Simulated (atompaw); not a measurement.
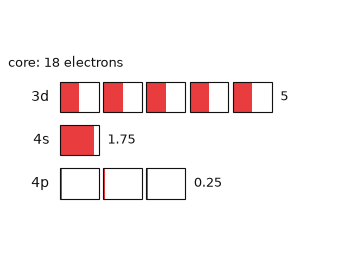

**Figure 1.** The valence shells of the reference configuration: a box for each of the 2l + 1 orbitals, shaded by the share of the shell that is filled, with the electron count at the right.

## Pseudopotential generation, with input and output: Mn

System: manganese (Mn, Z = 25), core [Ar], reference valence 3d5 4s1.75 4p0.25, valence charge 7.
Method: PAW (atompaw) potential, LDA (PW92), scalar-relativistic, made with atompaw 4.2.0.5.

The input:
```
Mn 25
LDA-PW scalarrelativistic loggrid 1500 logderivrange -3 5 201
4 4 3 0 0 0
4 0 1.75
4 1 0.25
3 2 5
0 0 0
c
c
c
v
c
c
v
v
2
3.00 1.80 2.70 2.60
y
0.6
n
y
3.95
n
y
-0.1
n
custom polynom2 7 10 vanderbiltortho sinc
3 0 vpsmatchnc
3.00
3.00
3.00
3.00
1.80
1.80
```

The lines that ask for output files, and the closing END, are left off the end of the input.

Run as:
```bash
atompaw < Mn.input > Mn.log
```

Output:
```
 Completed calculations for Mn (AE)

 Exchange-correlation type: LDA, Perdew-Wang correlation

 Radial integration grid is logarithmic
 r0 =   3.3078265E-04 h =   8.2695663E-03   n =      1500 rmax =   8.0000000E+01

 Scalar relativistic calculation

 AEatom converged in  43 iterations
   nz     =  25.00
   delta  =       4.270564539442E-17

 All Electron Orbital energies:
  n  l      occupancy      energy
  1  0      2.0000000E+00 -4.7149630E+02
  2  0      2.0000000E+00 -5.4580727E+01
  3  0      2.0000000E+00 -6.3087390E+00
  4  0      1.7500000E+00 -4.0827424E-01
  2  1      6.0000000E+00 -4.6316824E+01
  3  1      6.0000000E+00 -4.0363840E+00
  4  1      2.5000000E-01 -1.2434869E-01
  3  2      5.0000000E+00 -5.4545856E-01

 Total energy
   Total                    :    -2312.21280922804544

 ---
 Completed calculations for Mn (SC)

 Exchange-correlation type: LDA, Perdew-Wang correlation

 Radial integration grid is logarithmic
 r0 =   3.3078265E-04 h =   8.2695663E-03   n =      1500 rmax =   8.0000000E+01

 Scalar relativistic calculation

 SCatom converged in   1 iterations
   nz     =  25.00
   delta  =       9.861091222528E-17

 Valence Electron Orbital energies:
  n  l      occupancy      energy
   4  0      1.7500000E+00 -4.0827424E-01
   4  1      2.5000000E-01 -1.2434869E-01
   3  2      5.0000000E+00 -5.4545856E-01

 Total energy
   Total                    :    -2312.21280922844107
   Valence                  :     -119.25739110865914

 PAW parameters:
       lmax =            2
         rc =    3.0008714927452780
        irc =         1103
   rc_shape =    1.8119196852640607
    rc_vloc =    2.7173481211471096
    rc_core =    2.6072694324118855
   Vloc: VPS match (norm-conservation) with l= 3;e=   0.0000E+00
   Projector type: improved polynomial pseudization + Vanderbilt ortho.
   Sinc^2 compensation charge shape zeroed at   1.8119E+00

 Number of basis functions     6
 No.   n  nodes  l      Energy         Cp coeff         Occ
  1    4    3    0   -0.4082742E+00  0.3114559E+02  0.1750000E+01
  2  999    4    0    0.6000000E+00  0.6577466E-01  0.0000000E+00
  3    4    2    1   -0.1243487E+00  0.7462425E+01  0.2500000E+00
  4  999    3    1    0.3950000E+01  0.7060233E+00  0.0000000E+00
  5    3    0    2   -0.5454586E+00 -0.5265297E+03  0.5000000E+01
  6  999    1    2   -0.1000000E+00 -0.4286816E+03  0.0000000E+00

 Eigenvalues of overlap operator (in the basis of projectors):
    1        7.93096201E-03
    2        2.22610894E+00
    3        2.52930058E+00
    4        5.46643211E+01
    5        8.28922139E+02
    6        3.18135681E+03

 Orbital leakage outside PAW augmentation regions
   orb  is_core?  %out_of_sphere
   1 0    T           0.00
   2 0    T           0.00
   3 0    T           0.00
   4 0    F          45.35
   2 1    T           0.00
   3 1    T           0.03
   4 1    F          75.28
   3 2    F           2.83

 Summary of PAW energies
   Total valence energy     :   -119.25739551527401
   Smooth energy            :     12.48620617715729
   One center               :   -131.74360169243130
   Smooth kinetic           :      9.44163252463881
   Vloc energy              :     -1.34627992533264
   Smooth exch-corr         :     -2.38361913332100
   One-center xc            :    -97.03669556408147
```

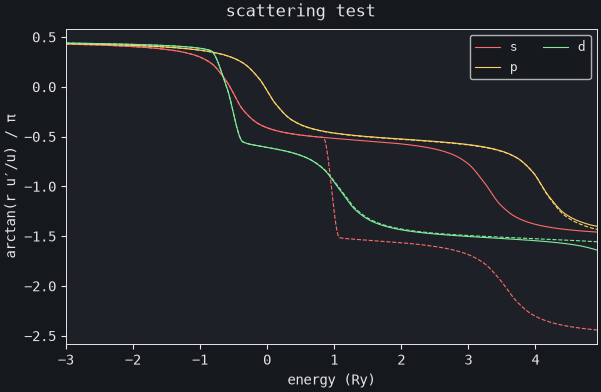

**Figure 2.** Unwrapped phase arctan(r u′/u) in units of π against energy, all-electron (solid) and pseudo (dashed); the pseudo phase is matched to the all-electron one at the reference energy. Here u = r R(r). A near-vertical step is a level narrower than the spacing of the points behind the curves.

- Ghost states: Going away from the reference energies, the phases part by more than π/2 in: s at about 1.0 Ry (above its reference energy, pseudo phase lower). Such a step is either a state that only one of the two atoms has or an ordinary level shifted in energy. The separate test gives: no ghost state below the valence levels in the s, p, d, f channels.
- Range over which the phases agree within 0.05 rad: s: up to about 1.0 Ry; p: up to about 4.3 Ry; d: up to about 3.7 Ry.
- First channel to depart above its reference energy: the s channel: its phase error passes 0.05 rad 1.4 Ry above its reference energy, against 4.3 Ry for d.

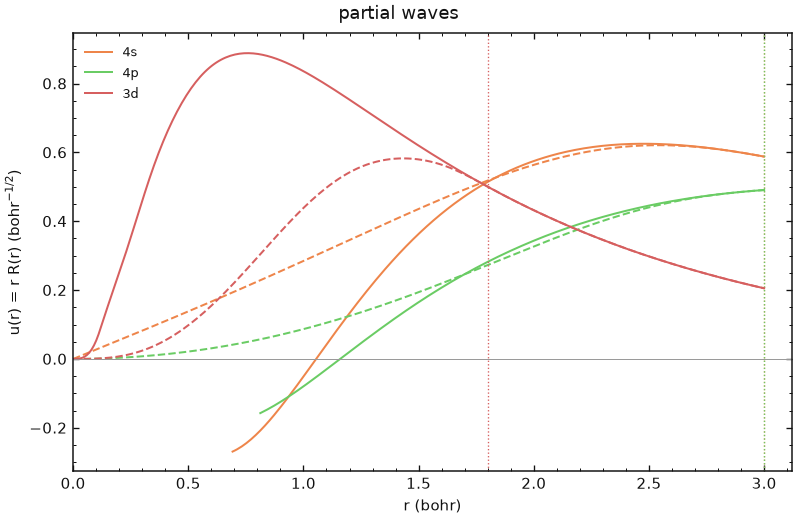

**Figure 3.** Pseudo-waves (dashed) against the all-electron radial functions (solid). Dotted lines mark the matching radii. The innermost oscillations of some all-electron curves aren't drawn. Pseudo-waves: 4s has no node; 4p has no node; 3d has no node.

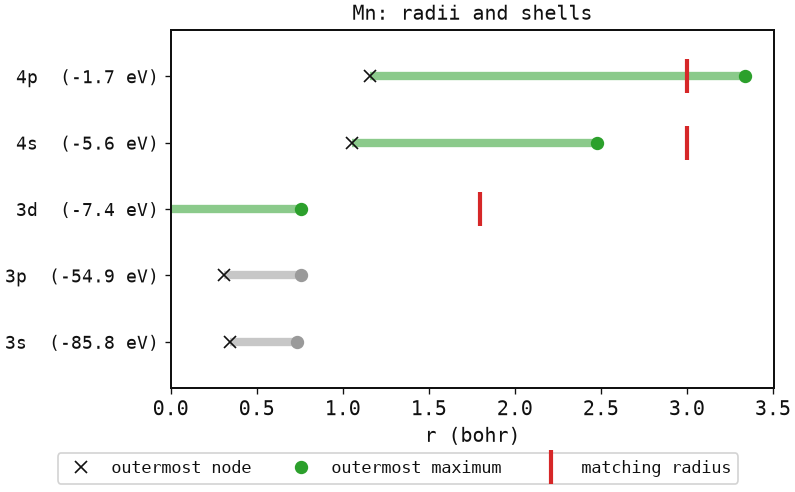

**Figure 4.** Outer shells of the all-electron reference atom: each bar runs from the outermost node (or the nucleus) to the outermost maximum of u(r); the tick is the radius chosen for the pseudo-wave. Shells without a tick have no pseudo-wave of their own. Levels, nodes and maxima are from ld1.x, scalar-relativistic.

- Radii against the shells: 3d: 1.80 bohr, outside the maximum; 4s: 3.00 bohr, outside the maximum; 4p: 3.00 bohr, between node and maximum.

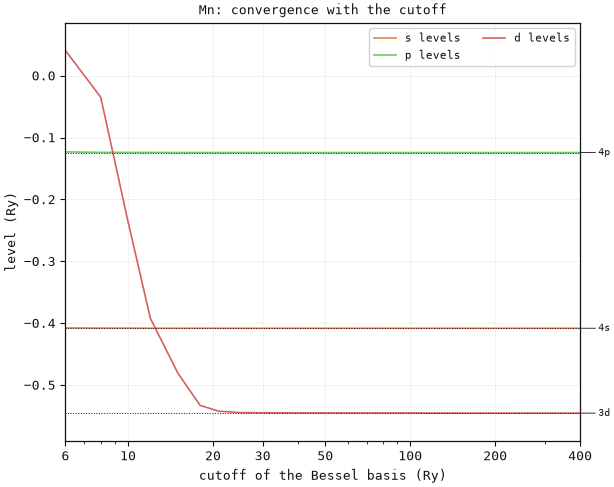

**Figure 5.** The pseudo-atom Hamiltonian at the reference potential is diagonalised in spherical Bessel functions (20 bohr box) up to the cutoff. Curves: the lowest levels of each channel that holds a bound state. Dotted lines: the all-electron valence levels.

- Ghost states: no ghost state below the valence levels in the s, p, d, f channels. The curves of the valence states settle on the dotted lines.
- All-electron valence levels: 4s: -0.41 Ry; 4p: -0.12 Ry; 3d: -0.55 Ry.

Summary:

- outcome: generated, with a spurious state above the valence levels
- cutoffs needed: 25 Ry and 110 Ry (the cutoffs, on a coarse ladder, from which the occupation-weighted sum of valence levels, in a spherical-Bessel basis at the reference potential, stays within 10 and 1 mRy of its value at 400 Ry); ghost states and empty shells don't enter this sum
- ghost test: no ghost state below the valence levels in the s, p, d, f channels (spherical-Bessel basis up to 400 Ry, 20 bohr box)
- lowest eigenvalue of the overlap operator S in a Bessel basis (separate test): 0.75 (p channel)
- overlap eigenvalues printed by atompaw (projector basis): 0.00793, 2.23, 2.53, 54.7, 829, 3.18e+03
- share of each valence orbital outside the PAW sphere: 4s 45 %, 4p 75 %, 3d 3 %
- clearest signs, in the scattering phases, of states that the all-electron atom lacks: s near 1.1 Ry
- range over which the phases arctan(r u′/u) at the test radius agree within 0.05 rad (a looser test near the poles than one of phase shifts): s: up to about 1.0 Ry; p: up to about 4.3 Ry; d: up to about 3.7 Ry
- valence energy, all-electron and PAW: −119.2574 and −119.2574 Ry
- hardware: 1 CPU thread, shared host
- wall time: 8.4 s

Notes:

The Bessel test looks below the valence levels only. The scattering phases show an s state near 1.1 Ry, 1.5 Ry above the channel's reference energy, that the all-electron atom lacks, which is too close to the valence region for the potential to be used.
